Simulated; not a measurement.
# Ligand exchange: CH4OZn + C4H8O → CH4O2Zn + C4H8

Species: CH4OZn `C[O][ZnH]`, singlet; C4H8O (3-buten-1-ol) `C=CCCO`, singlet; CH4O2Zn `C[O][Zn][OH]`, singlet; C4H8 (1-butene) `C=CCC`, singlet. The partners trade H for OH: Zn–H and C–OH bonds give way to Zn–OH and C–H.

Shapes, held fixed at every level: PBE0-D4/def2-TZVP. Flexible molecules stand in one conformer, not always the lowest. Programs: an electronic-structure code. Electronic energies: no zero-point or thermal term.

```tsv
level	kind	ΔE (kJ/mol)
HF/def2-TZVPP	Hartree–Fock	-109.4
PBE-D4/def2-TZVPP	GGA	-101.4
r2SCAN-D4/def2-TZVPP	meta-GGA	-106.0
B3LYP-D4/def2-TZVPP	global hybrid	-104.5
PBE0-D4/def2-TZVPP	global hybrid	-100.4
wB97M-V/def2-TZVPP	range-separated hybrid	-100.8
wB97X-V/def2-TZVPP	range-separated hybrid	-103.0
```

wB97X-V/def2-TZVPP gives ΔE = -103.0 kJ/mol; the levels span -109.4 to -100.4. The median of the levels is -103.0. No measured value is set beside it here. Relativity is left out for Zn.

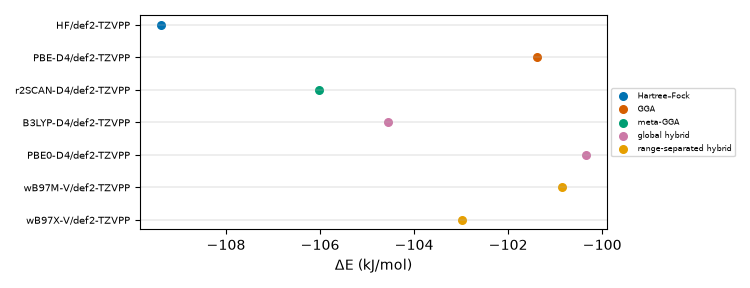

The values of the table, level by level.

Run times: 31 timed runs behind this (inputs of 7 to 13 atoms) needed 1.8 s to 3.7 min of wall time each (median 4.6 s), on 2 to 4 threads of AMD EPYC 7R13 or Arm Neoverse V1 (where recorded), plus one NVIDIA H100 GPU for one of the runs. Some hosts and some GPUs were shared, and the program was a development build.
